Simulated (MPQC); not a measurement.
# SO (sulfur oxide): levels of theory compared

We compute a comparison of 3 runs (ROB1LYP/4-31G, USPW92/3-21++G*, ZAPT2/pcseg-0) of SO (sulfur oxide). 

The results are computed with MPQC 2.3.1.

7 further runs of the same task are left out: 1 that didn't finish, 6 set aside as unsound or not needed.

## Step 1: Starting point

SO has 2 atoms, charge 0, and is taken as a triplet. As SMILES, `O=S`. The bond length is the measured one.

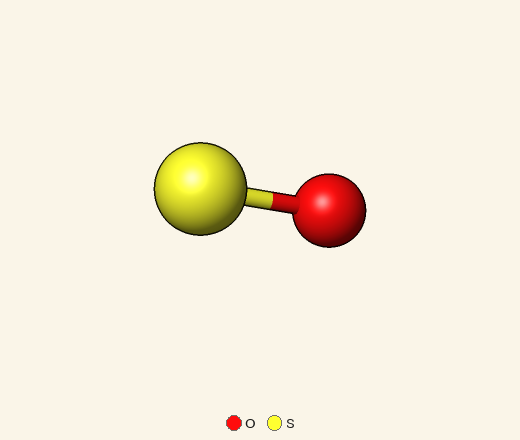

Viewed from a chosen angle; oxygen red, sulfur yellow.

## Step 2: Energy and gradient at ROB1LYP/4-31G (run 1)

Input file input.in:

```
molecule<Molecule>: (
   symmetry = auto
   unit = angstrom
   { atoms geometry } = {
      O  [ 0.000000       0.000000       0.000000 ]
      S  [ 0.000000       0.000000       1.481087 ]
   }
)
basis<GaussianBasisSet>: (
   name = "4-31G"
   molecule = $:molecule
   puream = yes
)
mpqc: (
   checkpoint = no
   savestate = no
   restart = no
   do_energy = yes
   do_gradient = yes
   optimize = no
   mole<HSOSKS>: (
      molecule = $:molecule
      basis = $:basis
      total_charge = 0
      multiplicity = 3
      memory = 1000000000
      print_evals = yes
      print_npa = yes
      maxiter = 60
      functional<SumDenFunctional>: (
         a0 = 0.25
         coefs = [ 0.75 0.75 1 ]
         funcs: [ <SlaterXFunctional>: () <Becke88XFunctional>: () <LYPCFunctional>: () ]
      )
      guess_wavefunction<HSOSHF>: (
         molecule = $:molecule
         total_charge = 0
         multiplicity = 3
         memory = 1000000000
         value_accuracy = 1e-3
         basis<GaussianBasisSet>: (
            name = "STO-3G"
            molecule = $:molecule
         )
         guess_wavefunction<ExtendedHuckelWfn>: (
            molecule = $:molecule
            total_charge = 0
            multiplicity = 3
            basis<GaussianBasisSet>: (
               name = "STO-3G"
               molecule = $:molecule
            )
         )
      )
   )
)
```

On the command line:

```bash
$ mpqc input.in > input.out
```

The log of the run:

```text
MPQC: Massively Parallel Quantum Chemistry
[...]
      HSOSSCF::init: total charge = 0
[...]
      iter     1 energy = -441.5468689783 delta = 6.52153e-01
[...]
  Integrated electron density error = 0.000841321389
  iter     1 energy = -472.3597643543 delta = 3.81102e-01
  Integrated electron density error = -0.000255811463
  iter     2 energy = -472.6715856924 delta = 8.40566e-02
[...]
  Integrated electron density error = -0.000001667296
  iter    15 energy = -472.7393365151 delta = 2.26287e-07
  Integrated electron density error = -0.000001667297
  iter    16 energy = -472.7393365151 delta = 1.28434e-07
  Integrated electron density error = -0.000001667298
  iter    17 energy = -472.7393365151 delta = 5.64066e-08
[...]
  LUMO is     8  A1 =   0.068683
  total scf energy = -472.7393365151
[...]
  Integrated electron density error = -0.000001667388
  Total Gradient:
[...]
Value of the MolecularEnergy: -472.7393365151
  Gradient of the MolecularEnergy:
      1   -0.0000000000
      2   -0.0000000000
      3    0.1400823758
      4    0.0000000000
      5    0.0000000000
      6   -0.1400823758
  Restricted Open Shell Kohn-Sham (HSOSKS) Parameters:
    Function Parameters:
      value_accuracy    = 7.862851e-09 (1.000000e-08) (computed)
      gradient_accuracy = 7.862851e-07 (1.000000e-06) (computed)
      hessian_accuracy  = 0.000000e+00 (1.000000e-04)
[...]
        symmetry = c2v
[...]
        nbasis = 22
[...]
```

It took 1.6 s on 1 thread of Arm Neoverse V1, shared host.

## Step 3: Energy and gradient at USPW92/3-21++G(d) (Cartesian functions) (run 2)

Input file run.in:

```
% emacs should use -*- KeyVal -*- mode
molecule<Molecule>: (
  symmetry = c1
  unit = angstrom
  { atoms geometry } = {
    O  [ 0.000000 0.000000 0.000000 ]
    S  [ 0.000000 0.000000 1.481087 ]
  }
)
basis<GaussianBasisSet>: (
  name = "3-21++G*"
  molecule = $:molecule
  puream = no
)
mpqc: (
  checkpoint = no
  savestate = no
  restart = no
  do_energy = yes
  do_gradient = yes
  optimize = no
  mole<UKS>: (
    molecule = $:molecule
    basis = $:basis
    total_charge = 0
    multiplicity = 3
    memory = 1000000000
    print_evals = yes
    print_npa = yes
    maxiter = 100
    functional<StdDenFunctional>: ( name = "SPW92" )
    integrator<RadialAngularIntegrator>: ( grid = medium )
    guess_wavefunction<UHF>: (
      molecule = $:molecule
      total_charge = 0
      multiplicity = 3
      memory = 1000000000
      value_accuracy = 1e-3
      basis<GaussianBasisSet>: (
        name = "MINI (Huzinaga)"
        molecule = $:molecule
      )
    )
  )
)
```

On the command line:

```bash
$ mpqc -o run.out run.in
```

The log of the run:

```text
MPQC: Massively Parallel Quantum Chemistry
[...]
      USCF::init: total charge = 0
[...]
      iter     1 energy = -469.5184865878 delta = 6.61583e-01
[...]
  Integrated electron density error = 0.000421867103
  iter     1 energy = -468.8753069751 delta = 2.24748e-01
  Integrated electron density error = 0.000592661699
  iter     2 energy = -469.1991730373 delta = 3.42998e-02
[...]
  Integrated electron density error = -0.000005420288
  iter    17 energy = -469.2141103323 delta = 9.65421e-08
  Integrated electron density error = -0.000005420286
  iter    18 energy = -469.2141103323 delta = 4.10237e-08
  Integrated electron density error = -0.000005420286
  iter    19 energy = -469.2141103323 delta = 1.80126e-08
[...]
  <S^2>      = 2.002322
  total scf energy = -469.2141103323
[...]
  Integrated electron density error = -0.000005422698
  Total Gradient:
[...]
Value of the MolecularEnergy: -469.2141103323
  Gradient of the MolecularEnergy:
      1   -0.0000000000
      2   -0.0000000000
      3    0.0556444645
      4    0.0000000000
      5    0.0000000000
      6   -0.0556444645
  Unrestricted Kohn-Sham (UKS) Parameters:
    Function Parameters:
      value_accuracy    = 8.964999e-09 (1.000000e-08) (computed)
      gradient_accuracy = 8.964999e-07 (1.000000e-06) (computed)
      hessian_accuracy  = 0.000000e+00 (1.000000e-04)
[...]
        symmetry = c1
[...]
        nbasis = 36
[...]
      nalpha = 13
      nbeta = 11
[...]
```

Run time: 1.1 s. Hardware: 1 thread of Arm Neoverse V1, shared host.

## Step 4: A single-point energy at ZAPT2/pcseg-0 (run 3)

Input file job.in:

```
% OS
molecule<Molecule>: (
   symmetry = c1
   unit = angstrom
   { atoms geometry } = {
      O  [ 0.000000       0.000000       0.000000 ]
      S  [ 0.000000       0.000000       1.481087 ]
   }
)
basis<GaussianBasisSet>: (
   name = "pcseg-0"
   molecule = $:molecule
   basisdir = "."
   puream = yes
)
mpqc: (
   checkpoint = no
   savestate = no
   restart = no
   do_energy = yes
   do_gradient = no
   optimize = no
   mole<MBPT2>: (
      molecule = $:molecule
      basis = $:basis
      memory = 1000000000
      method = zapt
      nfzc = 6
      algorithm = v2lb
      reference<HSOSHF>: (
         molecule = $:molecule
         basis = $:basis
         total_charge = 0
         multiplicity = 3
         memory = 1000000000
         print_evals = yes
         maxiter = 80
         guess_wavefunction<HSOSHF>: (
            molecule = $:molecule
            total_charge = 0
            multiplicity = 3
            memory = 1000000000
            value_accuracy = 1e-3
            basis<GaussianBasisSet>: (
               name = "STO-2G"
               molecule = $:molecule
            )
         )
      )
   )
)
```

The basis set pcseg-0 is read from a file made from the Basis Set Exchange's data (not shown).

On the command line:

```bash
$ mpqc job.in > job.out
```

The log of the run:

```text
MPQC: Massively Parallel Quantum Chemistry
[...]
      HSOSSCF::init: total charge = 0
[...]
   npass  rest  nbasis  nshell  nfuncmax  ndocc  nsocc  nvir  nfzc  nfzv
[...]
      iter     1 energy = -453.4941534682 delta = 6.70326e-01
[...]
  LUMO is    14   A =   0.223020
  total scf energy = -471.5696272413
[...]
Value of the MolecularEnergy: -471.7599273356
[...]
        symmetry = c1
[...]
```

It took 0.18 s on 1 thread of Arm Neoverse V1, shared host.

## Step 5: All runs side by side

| run | level | Cartesian functions | starting guess | energy (Eh) | largest force (eV/Å) | wall time |
| --- | --- | --- | --- | --- | --- | --- |
| 1 | ROB1LYP/4-31G | no | ROHF/STO-3G from Hueckel | -472.739337 | 7.203 | 1.6 s |
| 2 | USPW92/3-21++G* (Cartesian functions) | yes | MINI (Huzinaga) | -469.214110 | 2.861 | 1.1 s |
| 3 | ZAPT2/pcseg-0 | no | STO-2G | -471.759927 | – | 0.18 s |

## Step 6: What came out

| quantity | value |
| --- | --- |
| run 3: total energy | -471.75993 Eh |
| run 3: correlation energy (6 core orbitals frozen) | -190.3 mEh |

In words: Totals of different functionals can't be ranked against each other. All runs together took 2.8 s, the longest 1.6 s.
